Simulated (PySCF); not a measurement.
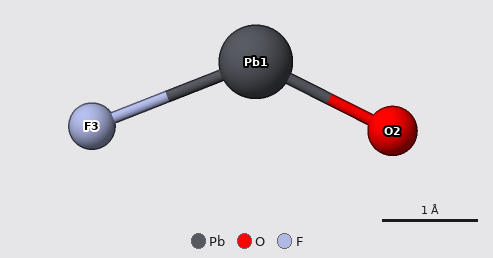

Starting structure of PbOF (charge +1). Style: ball-and-stick. Shown at a tilt.

All numbers below come from PySCF, RKS PBE0, Pb def2-SVP with ECP60, O def2-SVP, F def2-SVP; non-relativistic Hamiltonian with scalar-relativistic core potentials; density fitting.

Input
```
mol = gto.M(atom='''
Pb     0.03565     0.00000    -0.10271
O      1.50815     0.00000     0.55629
F     -1.65995     0.00000     0.65609''',
    basis={'Pb': 'def2-SVP', 'O': 'def2-SVP', 'F': 'def2-SVP'},
    ecp={'Pb': 'def2-SVP'},
    charge=1, spin=0)
mf = dft.RKS(mol, xc='PBE0')
mf.grids.atom_grid = (50, 194)  # f atoms: at least (60, 302), unpruned
mf = mf.density_fit()  # Pb def2-universal-JKFIT, O def2-universal-JKFIT, F def2-universal-JKFIT
mf.conv_tol = 1e-08; mf.max_cycle = 55
mf.kernel(dm0)
# quasi-Newton relaxation in Cartesian coordinates to a largest gradient under 0.00045 Eh/bohr, steps kept in the point group
```

Launched with:
```bash
OMP_NUM_THREADS=2 python run.py
```

Where does the relaxation end?

Answer. The energy falls by 294.7 kJ/mol in 10 geometry steps. Largest force component: 18 eV/Å at the start, 0.0068 eV/Å at the end. Pb1 moves most after the best rigid fit: 0.47 Å. By element the largest moves are Pb 0.47 Å, O 0.45 Å, F 0.39 Å. Among the contacts that change: Pb1–O2 1.613 → 1.902 Å, Pb1–F3 1.858 → 1.962 Å. Bond angles that change, for instance: O2–Pb1–F3 131.8° → 179.8°.

Step by step:

```tsv
step	E − E(0), kJ/mol	largest force component, eV/Å
0	0.00	17.9402
1	-237.36	2.4336
2	-259.14	1.0328
3	-272.25	1.0987
4	-280.47	1.0739
5	-286.11	1.1442
6	-291.52	1.1283
7	-294.30	0.5005
8	-294.67	0.0653
9	-294.68	0.0149
10	-294.68	0.0068
```

The structure at the end:

```xyz
3

Pb   -0.0189    0.0000    0.3675
O     1.8825    0.0000    0.3059
F    -1.9797    0.0000    0.4363
```

After the run, drawn alike:

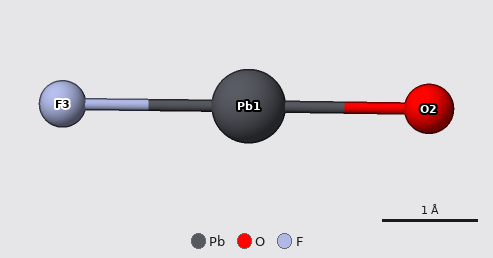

Time and hardware: the PySCF run behind this (3 atoms in its input) took 7.4 s of wall time on 2 threads of Arm Neoverse V2. The host was shared with other jobs, which can slow a run.
